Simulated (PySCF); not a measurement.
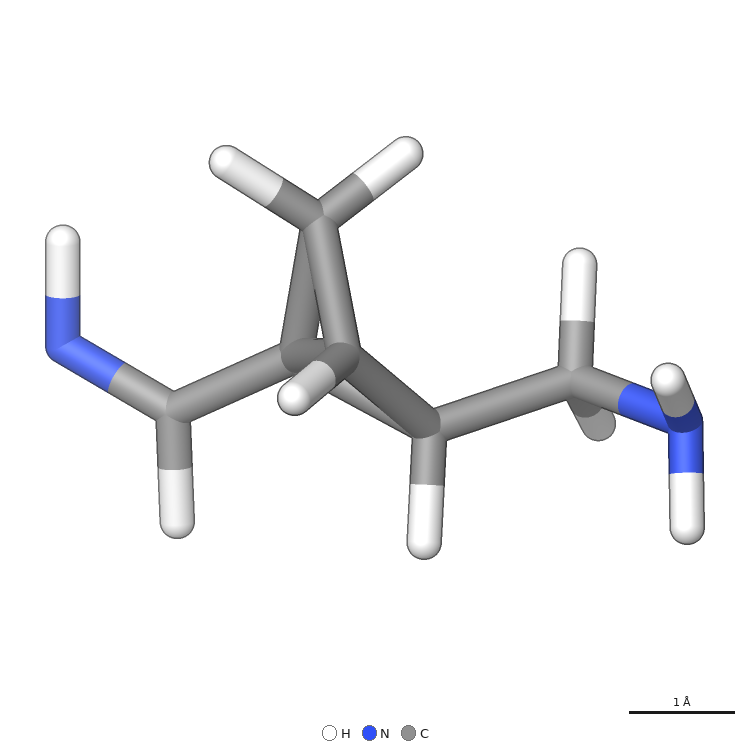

Stick drawing of a structure. Every bond is drawn as one stick, whatever its order.

The geometry was computed by an optimisation with GFN2-xTB. No frequency run is at hand to confirm it as a minimum.

Identify the structure.

The molecule is C₆H₁₀N₂. Its SMILES string is `[H]/N=C\[C@@]12C[C@@H]1[C@@H]2CN`. Independent rings (smallest set): 2 of 3 members. Among its groups: primary amine, imine. The point group is C1. Coordination, clear cases only: 1 N bent; 1 C trigonal planar; 1 C tetrahedral; 1 N trigonal pyramidal.

Timing: the PBE0/pcSseg-1 NMR shielding run behind this (18 atoms in its input) needed 25 s of wall time on one thread of Arm Neoverse V1, with a peak memory of 0.83 GiB. The host was shared with other jobs, which can slow a run.
